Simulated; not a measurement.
A ladder of methods for GeH2F (SMILES [F][GeH2])

GeH2F: 4 atoms, total charge 0, spin state doublet. SMILES: `[F][GeH2]`. The shape is that of a PBE0-D4/def2-TZVP optimisation.

```xyz
4

F     0.1382   -0.5854    1.4420
Ge    0.3057   -0.2232   -0.2571
H    -1.0788   -0.5278   -0.8820
H     0.6904    1.2760   -0.3231
```

Each level gives the energy change with the F1–Ge2 bond stretched from 1.745 to 2.182 Å (eV). The values are calculated.

| level | kind | program | value (eV) | less FCI/STO-3G | CPU time (all runs) |
| --- | --- | --- | --- | --- | --- |
| UHF/STO-3G | Hartree–Fock | unnamed code | 1.79 | +0.42 | 0.88 s |
| UBLYP/STO-3G | GGA | unnamed code | 1.49 | +0.12 | 4.7 s |
| UPBE/STO-3G | GGA | unnamed code | 1.52 | +0.15 | 5.3 s |
| UBHLYP/STO-3G | global hybrid | unnamed code | 1.94 | +0.57 | 4.5 s |
| UHSE06/STO-3G | range-separated hybrid | unnamed code | 1.77 | +0.40 | 5.1 s |
| UB2PLYP/STO-3G | double hybrid | unnamed code | 1.83 | +0.46 | 5.7 s |
| UMP2/STO-3G | perturbation theory | unnamed code | 2.14 | +0.77 | 0.86 s |
| UCCSD/STO-3G | coupled cluster or CI | unnamed code | 1.38 | +0.01 | 1.4 s |
| FCI/STO-3G | exact in the basis | unnamed code | 1.37 | 0.00 | 9.2 s |

FCI/STO-3G is exact within its basis and frozen core, so for wave-function methods in that basis the difference is their error; functionals converge differently with the basis, so for them it is only a difference. All-electron rows without a relativistic Hamiltonian named are non-relativistic. The first shape isn't each level's own minimum. The values span 1.37 to 2.14 eV. Spin contamination of the reference (⟨S²⟩ at least 0.1 too high) touches UHF/STO-3G, UMP2/STO-3G, UCCSD/STO-3G. All rows use very small basis sets, so none should be taken for the real molecule's value. In the correlated wave-function rows the outer d shell of Ge is correlated, in sets not made for it. In so small a basis fixed costs decide the times, and correlated methods can beat functionals. CPU times are rough (shared hosts).

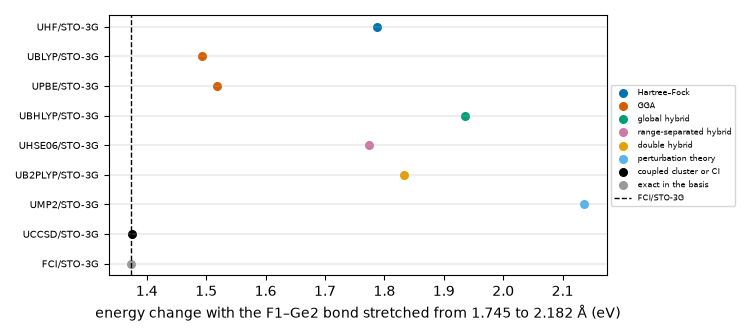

The values of the table, level by level.

Hardware for the timed run behind this: one thread of Arm Neoverse V1. The machine was shared with other jobs. The program was a development build.
